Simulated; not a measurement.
# Nudged elastic band of GeSiH$_{7}$O$_{2}$F (part 1 of 2)

GeSiH$_{7}$O$_{2}$F, computed with RKS BHLYP/def2-SVP.

It belongs to a series of runs on one base structure; here: band between the two ends. Figures and captions count atoms from 1; the log counts them from 0 in places.

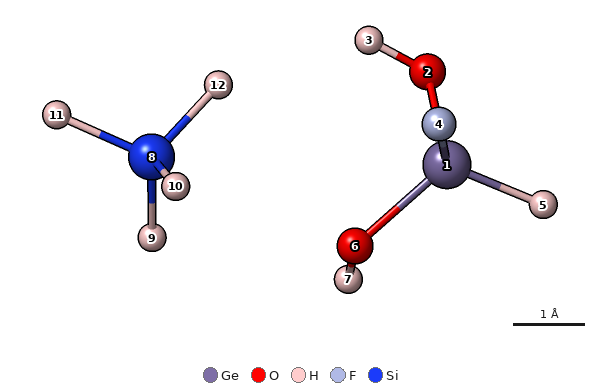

Figure 1. The input geometry (ball-and-stick view, seen at a tilt; atoms are numbered from 1 in the order of the input). Sticks mark near contacts. Bond lengths as drawn: F–Ge 1.72 Å, Ge–H 1.51 Å, Ge–O 1.74 to 1.75 Å, H–O 0.96 Å and H–Si 1.48 Å.

### Key numbers

| quantity | value |
| --- | --- |
| outcome | converged |
| highest image above the start | 2.760 eV |
| highest image above the end | 2.605 eV |
| hardware | 4 threads of AMD EPYC (Zen 5), 32 GiB of memory available, shared host |
| wall time | 2.8 min (CPU time 10 min) |
| peak memory | 0.38 GiB |

### Notes

Whether the highest image is a saddle point, and of what order, was not checked.

### Input
```yaml
crystal:
  periodic: [false, false, false]
  atoms:
    - { symbol: Ge, position_ang: [-0.534365, 0.507975, -0.077803] }
    - { symbol: O, position_ang: [-0.853482, 0.704146, 1.622684] }
    - { symbol: H, position_ang: [-0.20307, 0.313003, 2.205269] }
    - { symbol: F, position_ang: [1.007455, 1.173251, -0.431247] }
    - { symbol: H, position_ang: [-1.612572, 1.223501, -0.861973] }
    - { symbol: O, position_ang: [-0.305196, -1.180221, -0.493528] }
    - { symbol: H, position_ang: [-1.074221, -1.739582, -0.400543] }
    - { symbol: Si, position_ang: [1.659372, -2.767113, 1.43324] }
    - { symbol: H, position_ang: [0.534576, -3.637802, 1.022034] }
    - { symbol: H, position_ang: [2.46067, -2.343531, 0.267953] }
    - { symbol: H, position_ang: [2.518162, -3.522228, 2.377484] }
    - { symbol: H, position_ang: [1.12727, -1.583301, 2.15383] }
basis:
  gaussian: { orbitals: def2-SVP }
hamiltonian:
  xc: { name: BHLYP }
neb:
  order_check: false
  images: 5
  f_tol: 0.05
  max_iterations: 60
  final_atoms:
    - { symbol: Ge, position_ang: [0.46777078, -0.32688979, -0.13143207] }
    - { symbol: O, position_ang: [-0.4366614, -0.60898838, 2.4674565] }
    - { symbol: H, position_ang: [-1.20732305, -0.79483081, 1.92070152] }
    - { symbol: F, position_ang: [0.68084088, -0.29747113, -1.86540098] }
    - { symbol: H, position_ang: [0.68404723, 1.12485517, 0.28854264] }
    - { symbol: O, position_ang: [-1.25966287, -0.76489957, -0.01581473] }
    - { symbol: H, position_ang: [-1.75078947, -0.57112911, -0.81219104] }
    - { symbol: Si, position_ang: [1.79369237, -2.06232729, 0.80573735] }
    - { symbol: H, position_ang: [0.89598194, -3.1828066, 1.16716931] }
    - { symbol: H, position_ang: [2.79648274, -2.53899631, -0.17419366] }
    - { symbol: H, position_ang: [2.48542987, -1.55776392, 2.01141541] }
    - { symbol: H, position_ang: [-0.42521001, -1.27065426, 3.15540974] }
  initial_path:
    images:
      - { positions_ang: [[-0.534365, 0.507975, -0.077803], [-0.853482, 0.704146, 1.622684], [-0.20307, 0.313003, 2.205269], [1.007455, 1.173251, -0.431247], [-1.612572, 1.223501, -0.861973], [-0.305196, -1.180221, -0.493528], [-1.074221, -1.739582, -0.400543], [1.659372, -2.767113, 1.43324], [0.534576, -3.637802, 1.022034], [2.46067, -2.343531, 0.267953], [2.518162, -3.522228, 2.377484], [1.12727, -1.583301, 2.15383]] }
      - { positions_ang: [[-0.36206018, 0.34039593, -0.04606286], [-0.58668958, 0.45500969, 1.79397687], [-0.45534694, 0.08955769, 2.28729728], [1.1967403, 0.80277528, -0.45886976], [-1.33299121, 1.2359524, -0.73564184], [-0.47023425, -1.26937802, -0.53523363], [-1.13434903, -1.80749745, -0.22200211], [1.56896812, -2.52581084, 1.22799863], [0.55827169, -3.51352327, 0.89940231], [2.50994966, -2.27489897, 0.18585484], [2.2580167, -2.97299502, 2.32666311], [0.97432371, -1.41148942, 2.09401716]] }
      - { positions_ang: [[-0.18975537, 0.17281687, -0.01432273], [-0.31989715, 0.20587338, 1.96526975], [-0.70762387, -0.13388763, 2.36932556], [1.3860256, 0.43229956, -0.48649251], [-1.05341043, 1.24840381, -0.60931067], [-0.63527249, -1.35853505, -0.57693927], [-1.19447707, -1.87541291, -0.04346123], [1.47856425, -2.28450868, 1.02275726], [0.58196738, -3.38924454, 0.77677061], [2.55922933, -2.20626694, 0.10375669], [1.99787139, -2.42376203, 2.27584223], [0.82137742, -1.23967784, 2.03420431]] }
      - { positions_ang: [[-0.01745055, 0.0052378, 0.01741741], [-0.05310473, -0.04326292, 2.13656262], [-0.95990081, -0.35733294, 2.45135384], [1.5753109, 0.06182385, -0.51411527], [-0.77382964, 1.26085521, -0.48297951], [-0.80031074, -1.44769207, -0.6186449], [-1.2546051, -1.94332836, 0.13507966], [1.38816037, -2.04320652, 0.81751589], [0.60566308, -3.26496582, 0.65413892], [2.60850899, -2.13763491, 0.02165853], [1.73772609, -1.87452905, 2.22502134], [0.66843113, -1.06786626, 1.97439147]] }
      - { positions_ang: [[0.14428989, -0.1054714, -0.03219909], [-0.18095695, -0.23183808, 2.24686058], [-1.04237489, -0.50316556, 2.27446974], [1.27715422, -0.05794115, -0.96454384], [-0.28787068, 1.21552187, -0.22580546], [-0.95342811, -1.22009457, -0.41770151], [-1.41999989, -1.48592861, -0.18067724], [1.52333771, -2.04958011, 0.81358971], [0.70243603, -3.23757941, 0.82514905], [2.67116691, -2.27142204, -0.04362553], [1.98696068, -1.76894067, 2.15381937], [0.30388408, -1.13546226, 2.36806422]] }
      - { positions_ang: [[0.30603033, -0.2161806, -0.08181558], [-0.30880918, -0.42041323, 2.35715854], [-1.12484897, -0.64899819, 2.09758563], [0.97899755, -0.17770614, -1.41497241], [0.19808827, 1.17018852, 0.03136859], [-1.10654549, -0.99249707, -0.21675812], [-1.58539468, -1.02852886, -0.49643414], [1.65851504, -2.0559537, 0.80966353], [0.79920899, -3.210193, 0.99615918], [2.73382482, -2.40520918, -0.1089096], [2.23619527, -1.6633523, 2.08261739], [-0.06066296, -1.20305826, 2.76173698]] }
      - { positions_ang: [[0.46777078, -0.32688979, -0.13143207], [-0.4366614, -0.60898838, 2.4674565], [-1.20732305, -0.79483081, 1.92070152], [0.68084088, -0.29747113, -1.86540098], [0.68404723, 1.12485517, 0.28854264], [-1.25966287, -0.76489957, -0.01581473], [-1.75078947, -0.57112911, -0.81219104], [1.79369237, -2.06232729, 0.80573735], [0.89598194, -3.1828066, 1.16716931], [2.79648274, -2.53899631, -0.17419366], [2.48542987, -1.55776392, 2.01141541], [-0.42521001, -1.27065426, 3.15540974]] }
```

Command:
```bash
dft run input.yaml --threads 4 --pin off --max-ram 5120MiB --backend cpu --events-out ev --progress --plain --runs-dir out
```

### Output
```
Engine: dft, x86_64-unknown-linux-gnu
Functional definition: BHLYP
  parameter a = 0.5
  exchange = (1 - a)*b88_x + a*exact_x
  correlation = lyp_c
1318 factors; integrals over basis functions are off by at most 2.5e-4 eV
mean field evaluation 1: about -71297.1801 eV, gradient 6.4e1 eV
mean field evaluation 2: about -71294.7023 eV, gradient 7.5e1 eV
mean field evaluation 4: about -71303.9729 eV, gradient 1.6e0 eV
mean field evaluation 8: about -71304.0113 eV, gradient 1.3e-1 eV
mean field evaluation 16: about -71304.0113 eV, gradient 7.9e-5 eV
mean field -71304.01128842 eV, -2620.3740832547 hartree, gradient 7.9e-5 eV, S^2 0.000000; 0 other end points of the search recorded, 0 dependent functions left out
the calculation of the forces begins
reference -71304.01148370 eV, -2620.3740904313 hartree; 39, 39 occupied and 88, 88 virtual orbitals, 1318 factors
1320 factors; integrals over basis functions are off by at most 8.5e-4 eV
mean field evaluation 32: about -71303.8558 eV, gradient 1.7e-5 eV
mean field -71303.85580489 eV, -2620.3683693403 hartree, gradient 1.7e-5 eV, S^2 0.000000; 0 other end points of the search recorded, 0 dependent functions left out
[... from here on the field's lines of each further geometry are left out, up to the last ...]
NEB iter   1: max|band force component| = 9.623e1 eV/Å  barrier→ = 16.8822 eV  barrier← = 16.7267 eV  Δτ_max = 0.2000 Å  (189 SCF iters)
NEB iter   2: max|band force component| = 1.370e1 eV/Å  barrier→ = 3.8605 eV  barrier← = 3.7050 eV  Δτ_max = 0.2000 Å  (177 SCF iters)
NEB iter   3: max|band force component| = 8.957e0 eV/Å  barrier→ = 3.3404 eV  barrier← = 3.1850 eV  Δτ_max = 0.2000 Å  (152 SCF iters)
NEB iter   4: max|band force component| = 4.092e0 eV/Å  barrier→ = 3.0958 eV  barrier← = 2.9403 eV  Δτ_max = 0.2000 Å  (151 SCF iters)
NEB iter   5: max|band force component| = 3.037e0 eV/Å  barrier→ = 2.5147 eV  barrier← = 2.3592 eV  Δτ_max = 0.2000 Å  (154 SCF iters)
NEB iter   6: max|band force component| = 1.922e0 eV/Å  barrier→ = 2.0069 eV  barrier← = 1.8514 eV  Δτ_max = 0.2000 Å  (153 SCF iters)
NEB iter   7: max|band force component| = 1.221e0 eV/Å  barrier→ = 1.6719 eV  barrier← = 1.5164 eV  Δτ_max = 0.2000 Å  (152 SCF iters)
NEB iter   8: max|band force component| = 1.571e0 eV/Å  barrier→ = 1.4641 eV  barrier← = 1.3086 eV  Δτ_max = 0.1000 Å  (156 SCF iters)
NEB iter   9: max|band force component| = 1.012e0 eV/Å  barrier→ = 1.4817 eV  barrier← = 1.3263 eV  Δτ_max = 0.0983 Å  (150 SCF iters)
NEB iter  10: max|band force component| = 6.426e-1 eV/Å  barrier→ = 1.4622 eV  barrier← = 1.3067 eV  Δτ_max = 0.0995 Å  (150 SCF iters)
NEB iter  11: max|band force component| = 5.638e-1 eV/Å  barrier→ = 1.4696 eV  barrier← = 1.3142 eV  Δτ_max = 0.1002 Å  (152 SCF iters)
NEB iter  12: max|band force component| = 6.894e-1 eV/Å  barrier→ = 1.5415 eV  barrier← = 1.3860 eV  CI = image 3  Δτ_max = 0.1004 Å  (152 SCF iters)
NEB iter  13: max|band force component| = 6.311e-1 eV/Å  barrier→ = 1.5433 eV  barrier← = 1.3878 eV  CI = image 3  Δτ_max = 0.1016 Å  (154 SCF iters)
NEB iter  14: max|band force component| = 8.800e-1 eV/Å  barrier→ = 1.5503 eV  barrier← = 1.3948 eV  CI = image 3  Δτ_max = 0.1976 Å  (152 SCF iters)
NEB iter  15: max|band force component| = 1.787e0 eV/Å  barrier→ = 1.7980 eV  barrier← = 1.6426 eV  CI = image 3  Δτ_max = 0.1989 Å  (151 SCF iters)
NEB iter  16: max|band force component| = 2.027e0 eV/Å  barrier→ = 2.0070 eV  barrier← = 1.8515 eV  CI = image 3  Δτ_max = 0.2000 Å  (152 SCF iters)
NEB iter  17: max|band force component| = 2.116e0 eV/Å  barrier→ = 2.2294 eV  barrier← = 2.0739 eV  CI = image 3  Δτ_max = 0.2000 Å  (152 SCF iters)
NEB iter  18: max|band force component| = 2.163e0 eV/Å  barrier→ = 2.6103 eV  barrier← = 2.4548 eV  CI = image 3  Δτ_max = 0.2000 Å  (151 SCF iters)
NEB iter  19: max|band force component| = 2.638e0 eV/Å  barrier→ = 3.0755 eV  barrier← = 2.9200 eV  CI = image 3  Δτ_max = 0.1976 Å  (153 SCF iters)
NEB iter  20: max|band force component| = 2.132e0 eV/Å  barrier→ = 3.3960 eV  barrier← = 3.2406 eV  CI = image 3  Δτ_max = 0.1939 Å  (152 SCF iters)
NEB iter  21: max|band force component| = 2.046e0 eV/Å  barrier→ = 3.2052 eV  barrier← = 3.0497 eV  CI = image 3  Δτ_max = 0.2000 Å  (151 SCF iters)
NEB iter  22: max|band force component| = 1.676e0 eV/Å  barrier→ = 3.0031 eV  barrier← = 2.8476 eV  CI = image 3  Δτ_max = 0.1991 Å  (151 SCF iters)
NEB iter  23: max|band force component| = 9.351e-1 eV/Å  barrier→ = 2.8762 eV  barrier← = 2.7208 eV  CI = image 3  Δτ_max = 0.1769 Å  (152 SCF iters)
NEB iter  24: max|band force component| = 5.576e-1 eV/Å  barrier→ = 2.8279 eV  barrier← = 2.6724 eV  CI = image 3  Δτ_max = 0.2000 Å  (154 SCF iters)
NEB iter  25: max|band force component| = 3.517e-1 eV/Å  barrier→ = 2.8000 eV  barrier← = 2.6445 eV  CI = image 3  Δτ_max = 0.1677 Å  (150 SCF iters)
NEB iter  26: max|band force component| = 4.923e-1 eV/Å  barrier→ = 2.8075 eV  barrier← = 2.6520 eV  CI = image 3  Δτ_max = 0.0840 Å  (152 SCF iters)
NEB iter  27: max|band force component| = 1.802e-1 eV/Å  barrier→ = 2.7785 eV  barrier← = 2.6230 eV  CI = image 3  Δτ_max = 0.1660 Å  (154 SCF iters)
NEB iter  28: max|band force component| = 2.071e-1 eV/Å  barrier→ = 2.7727 eV  barrier← = 2.6172 eV  CI = image 3  Δτ_max = 0.0838 Å  (153 SCF iters)
NEB iter  29: max|band force component| = 7.049e-2 eV/Å  barrier→ = 2.7709 eV  barrier← = 2.6154 eV  CI = image 3  Δτ_max = 0.1221 Å  (157 SCF iters)
NEB iter  30: max|band force component| = 1.404e-1 eV/Å  barrier→ = 2.7687 eV  barrier← = 2.6132 eV  CI = image 3  Δτ_max = 0.0475 Å  (159 SCF iters)
NEB iter  31: max|band force component| = 1.144e-1 eV/Å  barrier→ = 2.7664 eV  barrier← = 2.6110 eV  CI = image 3  Δτ_max = 0.0494 Å  (157 SCF iters)
NEB iter  32: max|band force component| = 8.904e-2 eV/Å  barrier→ = 2.7644 eV  barrier← = 2.6090 eV  CI = image 3  Δτ_max = 0.0615 Å  (158 SCF iters)
NEB iter  33: max|band force component| = 7.896e-2 eV/Å  barrier→ = 2.7633 eV  barrier← = 2.6079 eV  CI = image 3  Δτ_max = 0.0614 Å  (158 SCF iters)
NEB iter  34: max|band force component| = 1.125e-1 eV/Å  barrier→ = 2.7643 eV  barrier← = 2.6088 eV  CI = image 3  Δτ_max = 0.0307 Å  (158 SCF iters)
NEB iter  35: max|band force component| = 1.018e-1 eV/Å  barrier→ = 2.7605 eV  barrier← = 2.6050 eV  CI = image 3  Δτ_max = 0.0307 Å  (144 SCF iters)
```
